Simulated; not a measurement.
# SnPtSe3: from a guess to a relaxed structure, part 2 of 3

Aim: relax a trial structure of SnPtSe3 and see where it ends.

DFT PBE, scalar-relativistic, plane waves, PAW. The steps go on from the part before.

### Step 4. A loose first relaxation

input.yaml

```yaml
crystal:
  lattice:
    - [3.32181952, -3.36191701, 0.0]
    - [3.32181952, 3.36191701, 0.0]
    - [0.0, 0.0, 4.73274691]
  atoms:
    - { symbol: Sn, position: [0.5, 0.5, 0.0] }
    - { symbol: Pt, position: [0.0, 0.0, 0.5] }
    - { symbol: Se, position: [0.0, 0.0, 0.0] }
    - { symbol: Se, position: [0.0, 0.5, 0.5] }
    - { symbol: Se, position: [0.5, 0.0, 0.5] }
basis:
  ecutwfc: 420
kpoints:
  mp_grid: { grid: [4, 4, 4] }
hamiltonian:
  xc: pbe
scf:
  occupations: { method: gaussian, width: 0.1 }
  lower_state_search: "off"
output:
  forces: true
  stress: true
  eigenvalues: true
relax:
  adjacent_minimum: "off"
  f_tol: 0.04
  max_steps: 70
  cell: { stress_tol: 0.4 }
```

The run is started by

```sh
dft run input.yaml --threads 1 --pin off --max-ram 2560MiB --backend cpu --events-out ev --progress --plain --runs-dir out
```

The log of the run:

```text
Warning: RAYON_NUM_THREADS=1 ignored (pool sized by the plan → 1); use --threads N
Engine: dft, x86_64-unknown-linux-gnu
Pseudopotentials: kind: paw
Pseudopotential: Sn, paw, valence charge 14, recommended cutoff 420 eV (normal), Sn.paw
Pseudopotential: Pt, paw, valence charge 18, recommended cutoff 420 eV (normal), Pt.paw
Pseudopotential: Se, paw, valence charge 16, recommended cutoff 420 eV (normal), Se.paw
Functional definition: PBE
  parameter kappa = 0.804
  parameter beta = 0.06672455060314922
  exchange = pbe_x(kappa = kappa, mu = beta*pi^2/3)
  correlation = pbe_c(beta = beta)
Crystal: 5 atoms, lattice volume = 105.708 Å³
Basis set: ecut = 420 eV, 2087 PW (Γ), exchange–correlation on 64×64×64 points (8 copies of the dense FFT grid, shifted against one another)
Bands: 48, of which v1, the nominal top of the filled ones, is band 40 counted from 1 (39 counted from 0)
Symmetry: 8 space group operations
Space group: Cmmm (ITA 65), of the structure as read, at distance tolerance 4.7e-5 Å
k-points: 21 of 64
Non-local potential: Sn, projectors of the file, l = 0: 2, l = 1: 2, l = 2: 2, l = 3: 2
Non-local potential: Pt, projectors of the file, l = 0: 3, l = 1: 2, l = 2: 2, l = 3: 1
Non-local potential: Se, projectors of the file, l = 0: 2, l = 1: 2, l = 2: 3, l = 3: 1
PAW form: soft (Blöchl's): semilocal exchange-correlation on the pseudo side does not see the compensation charge
PAW one-centre angular grid: Sn, 590 points (default); XC on 64 Gauss nodes
PAW one-centre angular grid: Pt, 590 points (default); XC on 64 Gauss nodes
PAW one-centre angular grid: Se, 590 points (default); XC on 64 Gauss nodes
Initial density: superposition of atomic densities (neutral atoms: chi_scale 0, normalization atom), corrected by the library's trained network
Initial wavefunctions: pseudopotential atomic-orbital guess
Functional: x = pbe(κ = 0.804, μ = 0.2195149727645171), c = pbe(β = 0.06672455060314922)
SCF iter   1: F=—  HF=-34952.904611 eV  |F-HF|=—  |Δ(HF+E_count)|=         —  Δρ=4.19e-3  dr2=2.57e-2  ethr=1.77e-3  ⟨swp⟩=6.8  Hψ=3739  notcnv=0  defer=5
preconditioner: auto → Kerker (q_TF=auto, 2.604 Å⁻¹)  [metal: Δε(μ)=0.031 eV  Ē_g=13.561 eV  σ=0.100 eV  W_gap=0.17  n_scr=26 (ndim 8)  ℏωp=23.4 eV  f_vac=0.000  D(μ)=7.39/eV (n_scr^D=80)]
SCF iter   2: F=—  HF=-34952.901672 eV  |F-HF|=—  |Δ(HF+E_count)|=   2.94e-3  Δρ=2.27e-3  dr2=7.89e-3  ethr=3.22e-5  ⟨swp⟩=1.8  Hψ=1241  notcnv=0  defer=7
SCF iter   3: F=—  HF=-34952.900034 eV  |F-HF|=—  |Δ(HF+E_count)|=   1.64e-3  Δρ=4.19e-4  dr2=4.58e-4  ethr=9.86e-6  ⟨swp⟩=2.0  Hψ=1181  notcnv=0  defer=7
SCF iter   4: F=—  HF=-34952.899930 eV  |F-HF|=—  |Δ(HF+E_count)|=   1.04e-4  Δρ=1.52e-4  dr2=7.71e-5  ethr=5.73e-7  ⟨swp⟩=2.1  Hψ=1273  notcnv=0  defer=7
SCF iter   5: F=—  HF=-34952.899776 eV  |F-HF|=—  |Δ(HF+E_count)|=   1.54e-4  Δρ=5.75e-5  dr2=9.76e-6  ethr=9.64e-8  ⟨swp⟩=2.2  Hψ=1670  notcnv=0  defer=7
SCF iter   6: F=—  HF=-34952.899772 eV  |F-HF|=—  |Δ(HF+E_count)|=   4.15e-6  Δρ=2.77e-5  dr2=9.08e-7  ethr=1.22e-8  ⟨swp⟩=2.0  Hψ=1705  notcnv=0  defer=7
SCF iter   7: F=-34952.899771 eV  HF=-34952.899771 eV  |F-HF|=1.29e-8  |Δ(HF+E_count)|=   3.30e-7  Δρ=8.68e-6  dr2=7.35e-8  ethr=1.25e-10  ⟨swp⟩=7.7  Hψ=5256  notcnv=0
SCF 1 converged in 7 iterations: F = -34952.899771 eV  dr2 = 7.35e-8
relax step   1: F+E_penalty+E_count = -34952.89977125 eV  Δ(F+E_penalty+E_count) = +0.000e0 eV  max|allowed force component| = 1.925e-29 eV/Å  Δτ_max = 0.0000 Å  P = +17.921 GPa  Ω = 105.708 Å³  (7 SCF iters, dr2 threshold 1.00e-7 eV, accepted)
Crystal: 5 atoms, lattice volume = 121.762 Å³
Basis set: ecut = 420 eV, 2381 PW (Γ), exchange–correlation on 64×64×64 points (8 copies of the dense FFT grid, shifted against one another)
Initial density: handed on by an earlier stage of this run
Initial wavefunctions: those handed on with the density
iter 1 solved again at ethr=3.17e-4 eV; its pass at ethr=3.10e-3 eV (dr2=2.53e-1 eV) is discarded
SCF iter   1: F=—  HF=-34953.863805 eV  |F-HF|=—  |Δ(HF+E_count)|=         —  Δρ=9.29e-3  dr2=2.56e-1  ethr=3.17e-4  ⟨swp⟩=1.2  Hψ=5589  notcnv=0
preconditioner: auto → Resta (q_TF=auto, 2.544 Å⁻¹)  ε∞=3.9  [insulator: Δε(μ)=0.138 eV  Ē_g=12.796 eV  σ=0.100 eV  W_gap=0.55  n_scr=32 (ndim 8)  ℏωp=21.8 eV  f_vac=0.009  D(μ)=7.01/eV (n_scr^D=80)  ε∞_Penn≈3.9]
SCF iter   2: F=—  HF=-34953.826576 eV  |F-HF|=—  |Δ(HF+E_count)|=   3.72e-2  Δρ=4.61e-3  dr2=6.71e-2  ethr=3.17e-4  ⟨swp⟩=1.3  Hψ=1045  notcnv=0
SCF iter   3: F=—  HF=-34953.815229 eV  |F-HF|=—  |Δ(HF+E_count)|=   1.13e-2  Δρ=8.54e-4  dr2=1.09e-3  ethr=8.38e-5  ⟨swp⟩=2.3  Hψ=1884  notcnv=0  defer=2
SCF iter   4: F=—  HF=-34953.813152 eV  |F-HF|=—  |Δ(HF+E_count)|=   2.08e-3  Δρ=4.39e-4  dr2=2.95e-4  ethr=1.36e-6  ⟨swp⟩=2.0  Hψ=1921  notcnv=0  defer=2
SCF iter   5: F=—  HF=-34953.813237 eV  |F-HF|=—  |Δ(HF+E_count)|=   8.46e-5  Δρ=1.34e-4  dr2=2.76e-5  ethr=3.69e-7  ⟨swp⟩=2.1  Hψ=1778  notcnv=0  defer=2
SCF iter   6: F=—  HF=-34953.813229 eV  |F-HF|=—  |Δ(HF+E_count)|=   7.34e-6  Δρ=3.74e-5  dr2=2.74e-6  ethr=3.45e-8  ⟨swp⟩=2.0  Hψ=1765  notcnv=0  defer=2
SCF iter   7: F=-34953.813229 eV  HF=-34953.813229 eV  |F-HF|=4.37e-7  |Δ(HF+E_count)|=   1.54e-7  Δρ=1.29e-5  dr2=3.58e-7  ethr=6.25e-10  ⟨swp⟩=9.7  Hψ=5263  notcnv=0
SCF 2 converged in 7 iterations: F = -34953.813229 eV  dr2 = 3.58e-7
relax step   2: F+E_penalty+E_count = -34953.81322874 eV  Δ(F+E_penalty+E_count) = -9.135e-1 eV  max|allowed force component| = 1.972e-29 eV/Å  Δτ_max = 0.0000 Å  P = +2.271 GPa  Ω = 121.762 Å³  energy of the carried Pulay correction = -2.803e-3 eV  (7 SCF iters, dr2 threshold 5.00e-7 eV, accepted)
Crystal: 5 atoms, lattice volume = 124.503 Å³
Basis set: ecut = 420 eV, 2477 PW (Γ), exchange–correlation on 64×64×64 points (8 copies of the dense FFT grid, shifted against one another)
iter 1 solved again at ethr=7.32e-6 eV; its pass at ethr=3.10e-3 eV (dr2=5.86e-3 eV) is discarded
SCF iter   1: F=—  HF=-34953.837817 eV  |F-HF|=—  |Δ(HF+E_count)|=         —  Δρ=1.40e-3  dr2=6.10e-3  ethr=7.32e-6  ⟨swp⟩=2.0  Hψ=5277  notcnv=0
preconditioner: auto → Kerker (q_TF=auto, 2.534 Å⁻¹)  [metal: Δε(μ)=0.095 eV  Ē_g=12.712 eV  σ=0.100 eV  W_gap=0.48  n_scr=32 (ndim 8)  ℏωp=21.6 eV  f_vac=0.009  D(μ)=7.91/eV (n_scr^D=80)]
SCF iter   2: F=—  HF=-34953.837153 eV  |F-HF|=—  |Δ(HF+E_count)|=   6.64e-4  Δρ=8.00e-4  dr2=2.42e-3  ethr=7.32e-6  ⟨swp⟩=1.0  Hψ=1008  notcnv=0
SCF iter   3: F=—  HF=-34953.836701 eV  |F-HF|=—  |Δ(HF+E_count)|=   4.51e-4  Δρ=1.85e-4  dr2=1.51e-4  ethr=3.02e-6  ⟨swp⟩=1.9  Hψ=1150  notcnv=0
SCF iter   4: F=—  HF=-34953.836864 eV  |F-HF|=—  |Δ(HF+E_count)|=   1.63e-4  Δρ=6.69e-5  dr2=1.55e-5  ethr=1.88e-7  ⟨swp⟩=2.0  Hψ=1783  notcnv=0
SCF iter   5: F=—  HF=-34953.836849 eV  |F-HF|=—  |Δ(HF+E_count)|=   1.46e-5  Δρ=3.95e-5  dr2=2.08e-6  ethr=1.94e-8  ⟨swp⟩=2.0  Hψ=1791  notcnv=0
SCF iter   6: F=-34953.836849 eV  HF=-34953.836849 eV  |F-HF|=1.30e-7  |Δ(HF+E_count)|=   2.56e-7  Δρ=9.44e-6  dr2=1.33e-7  ethr=6.25e-10  ⟨swp⟩=7.6  Hψ=5287  notcnv=0
SCF 3 converged in 6 iterations: F = -34953.836849 eV  dr2 = 1.33e-7
relax step   3: F+E_penalty+E_count = -34953.83684898 eV  Δ(F+E_penalty+E_count) = -2.362e-2 eV  max|allowed force component| = 3.138e-29 eV/Å  Δτ_max = 0.0000 Å  P = +0.564 GPa  Ω = 124.503 Å³  energy of the carried Pulay correction = -3.243e-3 eV  (6 SCF iters, dr2 threshold 5.00e-7 eV, accepted)
Crystal: 5 atoms, lattice volume = 125.443 Å³
Basis set: ecut = 420 eV, 2493 PW (Γ), exchange–correlation on 64×64×64 points (8 copies of the dense FFT grid, shifted against one another)
iter 1 solved again at ethr=7.25e-7 eV; its pass at ethr=3.10e-3 eV (dr2=5.80e-4 eV) is discarded
SCF iter   1: F=—  HF=-34953.838415 eV  |F-HF|=—  |Δ(HF+E_count)|=         —  Δρ=4.71e-4  dr2=6.98e-4  ethr=7.25e-7  ⟨swp⟩=3.0  Hψ=4917  notcnv=0
preconditioner: auto → Kerker (q_TF=auto, 2.531 Å⁻¹)  [metal: Δε(μ)=0.088 eV  Ē_g=12.680 eV  σ=0.100 eV  W_gap=0.45  n_scr=32 (ndim 8)  ℏωp=21.5 eV  f_vac=0.010  D(μ)=8.03/eV (n_scr^D=80)]
SCF iter   2: F=—  HF=-34953.838342 eV  |F-HF|=—  |Δ(HF+E_count)|=   7.28e-5  Δρ=2.72e-4  dr2=2.82e-4  ethr=7.25e-7  ⟨swp⟩=1.0  Hψ=1008  notcnv=0
SCF iter   3: F=—  HF=-34953.838501 eV  |F-HF|=—  |Δ(HF+E_count)|=   1.59e-4  Δρ=6.56e-5  dr2=1.66e-5  ethr=3.52e-7  ⟨swp⟩=2.0  Hψ=1121  notcnv=0
SCF iter   4: F=—  HF=-34953.838497 eV  |F-HF|=—  |Δ(HF+E_count)|=   3.67e-6  Δρ=2.22e-5  dr2=1.33e-6  ethr=2.08e-8  ⟨swp⟩=2.0  Hψ=1796  notcnv=0
iter 5 did not close the SCF: its close was put off for the readings that it lacked (scf_convergence_deferred on its scf_iter line)
SCF iter   5: F=-34953.838496 eV  HF=-34953.838496 eV  |F-HF|=1.05e-7  |Δ(HF+E_count)|=   7.83e-7  Δρ=1.20e-5  dr2=2.00e-7  ethr=1.67e-9  ⟨swp⟩=2.0  Hψ=1803  notcnv=0
SCF iter   6: F=-34953.838496 eV  HF=-34953.838496 eV  |F-HF|=1.99e-8  |Δ(HF+E_count)|=   2.12e-8  Δρ=4.25e-6  dr2=3.01e-8  ethr=2.50e-10  ⟨swp⟩=3.5  Hψ=4591  notcnv=0
SCF 4 converged in 6 iterations: F = -34953.838496 eV  dr2 = 3.01e-8
relax step   4: F+E_penalty+E_count = -34953.83849621 eV  Δ(F+E_penalty+E_count) = -1.647e-3 eV  max|allowed force component| = 8.058e-29 eV/Å  Δτ_max = 0.0000 Å  P = +0.026 GPa  Ω = 125.443 Å³  energy of the carried Pulay correction = -3.391e-3 eV  (6 SCF iters, dr2 threshold 5.00e-7 eV, accepted)
Basis set: ecut = 420 eV, 2493 PW (Γ), exchange–correlation on 72×72×72 points (8 copies of the dense FFT grid, shifted against one another)
Initial wavefunctions: pseudopotential atomic-orbital guess (no wavefunctions were taken with the density)
iter 1 solved again at ethr=2.47e-7 eV; its pass at ethr=3.10e-3 eV (dr2=1.97e-4 eV) is discarded
SCF iter   1: F=—  HF=-34953.823326 eV  |F-HF|=—  |Δ(HF+E_count)|=         —  Δρ=1.25e-3  dr2=5.27e-5  ethr=2.47e-7  ⟨swp⟩=3.0  Hψ=6002  notcnv=0
preconditioner: auto → Kerker (q_TF=auto, 2.531 Å⁻¹)  [metal: Δε(μ)=0.085 eV  Ē_g=8.633 eV  σ=0.100 eV  W_gap=0.44  n_scr=32 (ndim 8)  ℏωp=18.8 eV  f_vac=0.008  D(μ)=8.09/eV (n_scr^D=80)]
SCF iter   2: F=—  HF=-34953.836741 eV  |F-HF|=—  |Δ(HF+E_count)|=   1.34e-2  Δρ=6.36e-4  dr2=1.17e-5  ethr=6.59e-8  ⟨swp⟩=2.0  Hψ=1344  notcnv=0
SCF iter   3: F=—  HF=-34953.841205 eV  |F-HF|=—  |Δ(HF+E_count)|=   4.46e-3  Δρ=4.88e-5  dr2=1.94e-7  ethr=1.47e-8  ⟨swp⟩=2.0  Hψ=1347  notcnv=0
SCF iter   4: F=—  HF=-34953.841224 eV  |F-HF|=—  |Δ(HF+E_count)|=   1.90e-5  Δρ=4.83e-6  dr2=4.75e-8  ethr=2.43e-10  ⟨swp⟩=2.0  Hψ=1771  notcnv=0
SCF iter   5: F=—  HF=-34953.841224 eV  |F-HF|=—  |Δ(HF+E_count)|=   8.30e-8  Δρ=2.28e-6  dr2=1.84e-8  ethr=5.93e-11  ⟨swp⟩=2.0  Hψ=1723  notcnv=0
SCF iter   6: F=—  HF=-34953.841224 eV  |F-HF|=—  |Δ(HF+E_count)|=   4.37e-9  Δρ=1.05e-6  dr2=4.36e-9  ethr=2.29e-11  ⟨swp⟩=2.0  Hψ=1223  notcnv=0
SCF iter   7: F=-34953.841224 eV  HF=-34953.841224 eV  |F-HF|=7.28e-12  |Δ(HF+E_count)|=  8.73e-10  Δρ=3.10e-7  dr2=2.37e-10  ethr=4.00e-12  ⟨swp⟩=4.1  Hψ=3039  notcnv=0
SCF 5 converged in 7 iterations: F = -34953.841224 eV  dr2 = 2.37e-10
relax step   5: F+E_penalty+E_count = -34953.84122444 eV  Δ(F+E_penalty+E_count) = -2.728e-3 eV  max|allowed force component| = 1.614e-28 eV/Å  Δτ_max = 0.0000 Å  P = +0.032 GPa  Ω = 125.443 Å³  stress off target by 7.95e-2 GPa  SCF on the basis re-selected at this cell (its energy is not comparable with the rows above)  (7 SCF iters)
basis re-selected at this cell: Δ(F+E_penalty+E_count) = -2.728e-3 eV, ΔP = +0.007 GPa vs the last step (what re-selecting the basis moved, of the pressure what is left beyond the Pulay correction that the steps carried, after the strain that the cell walked since its last selection, with what the two solves' SCF thresholds leave and, on support functions, any second-order correction that the steps lacked; it is no measure of the basis error at this ecutwfc). The dense FFT grid was sized anew with the basis: this SCF ran on 36×36×36 points, the steps before it on 32×32×32, so part of this shift can come from that change (see relax.cell in the input reference). This SCF's stress stands 7.95e-2 GPa from its target on what of the cell is left free (relax.cell.stress_tol is 4.00e-1 GPa) and its largest allowed force component is 1.61e-28 eV/Å (relax.f_tol is 4.00e-2 eV/Å): within both
SCF converged after 7 iterations
Free energy (F): -34953.841224 eV
Harris-Foulkes:  -34953.841224 eV  (|F-HF|=7.28e-12)
Internal energy: -34953.800794 eV  (E = F + TS)
E sigma→0 (E₀):  -34953.821009 eV
Entropy (-TS):   -0.040430 eV (-8.086 meV/atom)
Fermi energy:    9.259098 eV
--- Per-component energies (eV) ---
  E_band       = -1559.871668
  E_kinetic    = 1174.203095
  E_local      = -11047.783838  (includes V_loc(G=0)·N_el)
  E_nonlocal   = -1616.882751
  E_hartree    = 5302.900814
  E_xc         = -954.871425
  E_vxc        = -690.109792  (∫ρ·V_xc dr)
  E_paw        = -19322.628560  (= ΣΔE_a)
  E_vpaw       = 14.900577  (= ΣTr[D̂ρ^β])
  E_aug_tail   = -0.001591  (compensation charges beyond the density's cutoff)
  E_ewald      = -8488.736538
  E_smearing   = -0.040430  (= −TS)
  E_closure    = 0.000000  (closes the sum)
  Σ components = -34953.841224   (vs F -34953.841224, Δ=0.00e0)
--- Forces (eV/Å), atoms counted from 1 ---
  atom   1  Sn    -0.00000000    -0.00000000     0.00000000
  atom   2  Pt    -0.00000000    -0.00000000     0.00000000
  atom   3  Se     0.00000000     0.00000000     0.00000000
  atom   4  Se     0.00000000     0.00000000     0.00000000
  atom   5  Se     0.00000000     0.00000000     0.00000000
  max |Σ_I F_I| component: 2.03e-28 eV/Å
--- Stress (GPa, compression-positive) ---
        0.079473       0.000000      -0.000000
        0.000000      -0.004367       0.000000
       -0.000000       0.000000       0.021700
  P = ⅓ Tr σ = 0.0323 GPa (0.323 kbar)
--- Band table (eV; the first three rows and the last of 21) ---
  k-point 0: bands = ["-88.9738", "-43.2403", "-43.2355", "-43.2354", "-38.1792", "-38.1786", "-38.1706", "-38.1425", "-38.1412", "-38.1412", "-38.1400", "-38.1327", "-38.1323", "-38.0520", "-38.0519", "-38.0518", "-38.0511", "-38.0424", "-38.0419", "-12.3893", "-12.3887", "-12.3874", "-12.3863", "-12.3863", "-4.4963", "-2.9130", "-2.9067", "3.3687", "5.1212", "5.1250", "5.1335", "6.2570", "6.2582", "6.2632", "7.3894", "7.3916", "8.3666", "8.3848", "8.4034", "8.6051", "8.6216", "8.6372", "11.0555", "12.7818", "12.8087", "12.8443", "14.4106", "14.4126"]
  k-point 1: bands = ["-88.9738", "-43.2403", "-43.2366", "-43.2355", "-38.1791", "-38.1786", "-38.1686", "-38.1425", "-38.1411", "-38.1411", "-38.1400", "-38.1327", "-38.1323", "-38.0520", "-38.0519", "-38.0518", "-38.0511", "-38.0424", "-38.0419", "-12.3886", "-12.3885", "-12.3877", "-12.3866", "-12.3862", "-4.2870", "-2.9781", "-2.9031", "2.9865", "4.4091", "5.2140", "5.2202", "6.0201", "6.0358", "6.2632", "7.3965", "7.5222", "8.0843", "8.6117", "8.6339", "8.6636", "8.7009", "8.8388", "11.5378", "12.2161", "12.2894", "13.1629", "15.5136", "15.6086"]
  k-point 2: bands = ["-88.9738", "-43.2403", "-43.2379", "-43.2355", "-38.1791", "-38.1786", "-38.1666", "-38.1425", "-38.1410", "-38.1410", "-38.1400", "-38.1327", "-38.1323", "-38.0520", "-38.0519", "-38.0518", "-38.0510", "-38.0424", "-38.0419", "-12.3885", "-12.3880", "-12.3878", "-12.3869", "-12.3860", "-4.0063", "-3.1221", "-2.8931", "2.9011", "3.4385", "5.3318", "5.3407", "5.7893", "5.8237", "6.2694", "7.4055", "7.8226", "8.4076", "8.7161", "8.7422", "8.7796", "8.8433", "8.8568", "10.3334", "11.8230", "11.9070", "16.3238", "16.9724", "17.1741"]
  k-point 20: bands = ["-88.9738", "-43.2430", "-43.2382", "-43.2380", "-38.1748", "-38.1747", "-38.1666", "-38.1411", "-38.1410", "-38.1409", "-38.1408", "-38.1327", "-38.1323", "-38.0521", "-38.0518", "-38.0514", "-38.0514", "-38.0424", "-38.0419", "-12.3890", "-12.3884", "-12.3878", "-12.3859", "-12.3859", "-2.9903", "-2.9692", "-2.9667", "2.2587", "3.1904", "3.8099", "3.8205", "4.1969", "4.2004", "4.2074", "7.9921", "7.9966", "7.9980", "9.8315", "9.8361", "9.8363", "13.3205", "13.3310", "13.3571", "13.8900", "13.9078", "15.1202", "15.1398", "15.1745"]
--- Relaxed structure (4 steps of the walk, 4 accepted, 1 SCFs on fresh bases) ---
  F+E_penalty+E_count = -34953.84122444 eV   max|allowed force component| = 1.614e-28 eV/Å   (the final SCF, on the basis selected at the relaxed cell)
  cell:  # Å, volume = 125.4426 Å³
    - [3.5272135759147805, -3.5495447348532005, 0.0]
    - [3.5272135759147805, 3.5495447348532005, 0.0]
    - [0.0, 0.0, 5.009685711893391]
  atoms:
    - { symbol: Sn, position: [0.49999999999999994, 0.49999999999999994, 0.0] }
    - { symbol: Pt, position: [7.178120014144909e-36, -4.279211851326905e-36, 0.5] }
    - { symbol: Se, position: [7.178120014144909e-36, -4.279211851326905e-36, 0.0] }
    - { symbol: Se, position: [-2.7755575615628914e-17, 0.5, 0.5] }
    - { symbol: Se, position: [0.5, -2.7755575615628914e-17, 0.5] }
```

Run time: 32 s. Hardware: 1 thread of Intel Xeon Platinum 8259CL at 2.50GHz (Skylake/Cascade Lake), shared host; peak memory 0.53 GiB.

Step by step:

| step | E - E(step 1) (eV/cell) | largest force component (eV/Å) | pressure (GPa) | volume (Å³) |
| --- | --- | --- | --- | --- |
| 1 | 0.0000 | 0.0000 | 17.92 | 105.71 |
| 2 | -0.9135 | 0.0000 | 2.27 | 121.76 |
| 3 | -0.9371 | 0.0000 | 0.56 | 124.50 |
| 4 | -0.9387 | 0.0000 | 0.03 | 125.44 |
| 5 | -0.9415 | 0.0000 | 0.03 | 125.44 |

Step 1 is the start. Step 5 repeats the geometry before it on a plane-wave basis chosen anew for that cell, so its energy need not be comparable with the rows above.

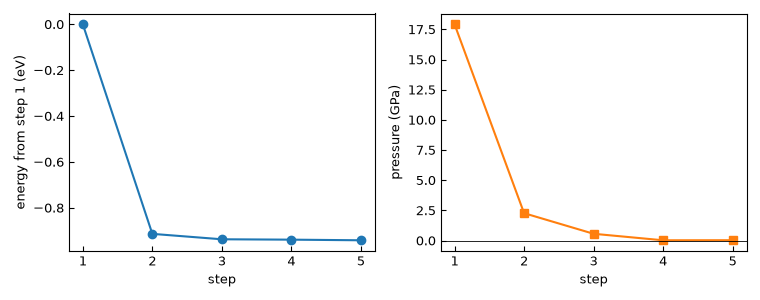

Energy and pressure along the relaxation.

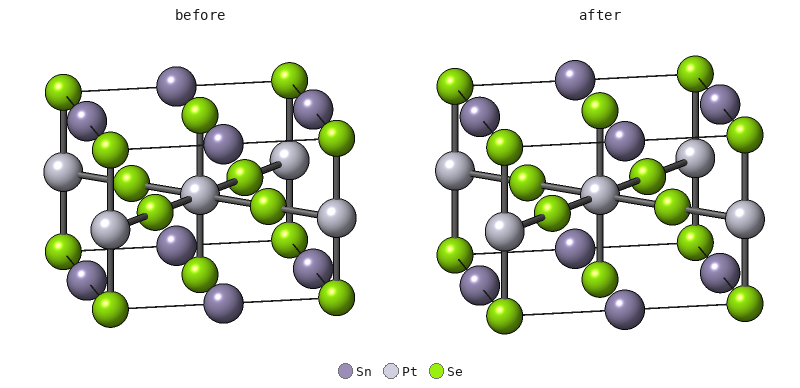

Before and after, at one scale.

Lengths and angles in the start's conventional setting:

|  | before | after | change |
| --- | --- | --- | --- |
| a (Å) | 6.644 | 7.054 | +6.2 % |
| b (Å) | 6.724 | 7.099 | +5.6 % |
| c (Å) | 4.733 | 5.010 | +5.9 % |
| volume (Å³/atom) | 21.14 | 25.09 | +18.7 % |
| shortest distance (Å) | 2.363 | 2.502 | +5.9 % |
| space group (0.01 Å) | Cmmm | Cmmm | same |

Forces and stress were held to the start's 8 operations: a distortion of lower symmetry was not tested.

(Part 2 of 3 ends here.)
